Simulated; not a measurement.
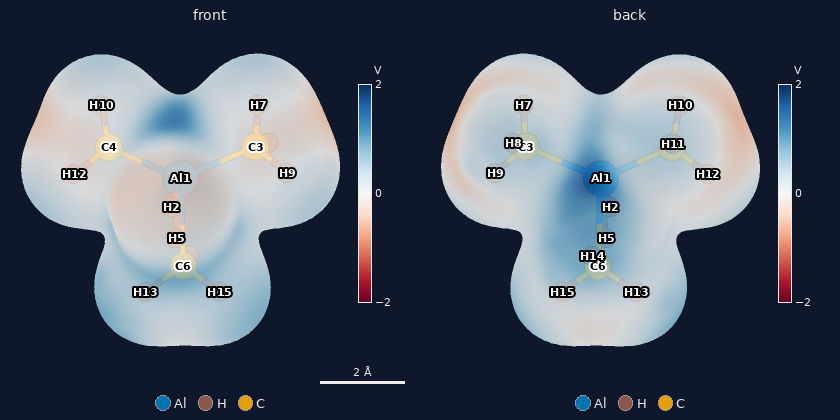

*C₃H₁₁Al. The molecular electrostatic potential painted on the density surface at 0.002 e/bohr³, seen from the front and from behind; the colour scale runs from red (negative) to blue (positive).*

A transition-state structure; geometry: PBE0-D4/def2-TZVP.

Theory: RKS PBE0-D4/def2-TZVPP.

Input file:

```
crystal:
  periodic: [false, false, false]
  atoms:
    - {symbol: Al, position_ang: [0.207576, -0.197324, -0.264692]}
    - {symbol: H, position_ang: [1.465761, 0.899611, -0.805032]}
    - {symbol: C, position_ang: [0.993903, -1.570149, 0.875408]}
    - {symbol: C, position_ang: [-1.130629, -0.387591, -1.670284]}
    - {symbol: H, position_ang: [0.834860, 1.332132, -0.077905]}
    - {symbol: C, position_ang: [-0.245254, 1.534637, 0.917066]}
    - {symbol: H, position_ang: [1.450329, -2.374094, 0.290699]}
    - {symbol: H, position_ang: [0.234064, -2.030297, 1.515500]}
    - {symbol: H, position_ang: [1.767211, -1.157268, 1.529155]}
    - {symbol: H, position_ang: [-0.823529, -1.110571, -2.431489]}
    - {symbol: H, position_ang: [-2.082747, -0.738920, -1.259448]}
    - {symbol: H, position_ang: [-1.322367, 0.562857, -2.175822]}
    - {symbol: H, position_ang: [-0.671357, 2.425163, 0.451065]}
    - {symbol: H, position_ang: [-1.084860, 0.983703, 1.364102]}
    - {symbol: H, position_ang: [0.407138, 1.828013, 1.741676]}
basis:
  gaussian: {orbitals: def2-TZVPP}
hamiltonian: {xc: pbe0, dispersion: d4}
output: {orbitals: {seedname: orbitals}}
```

Launched as:

```sh
dft run in.yaml --threads 8 --pin off --events-out ev --progress --plain --max-ram 19148MiB
```

Describe the electrostatic potential map.

The most negative region (about −0.5 V) lies over C3 and C4, the most positive (about +1.5 V) over Al1.

The PBE0-D4/def2-TZVPP run behind this (15 atoms in its input) took 1.4 s of wall time on 8 threads of Intel Xeon Platinum 8375C. The host was shared, so the time is rough. The program was a development build.
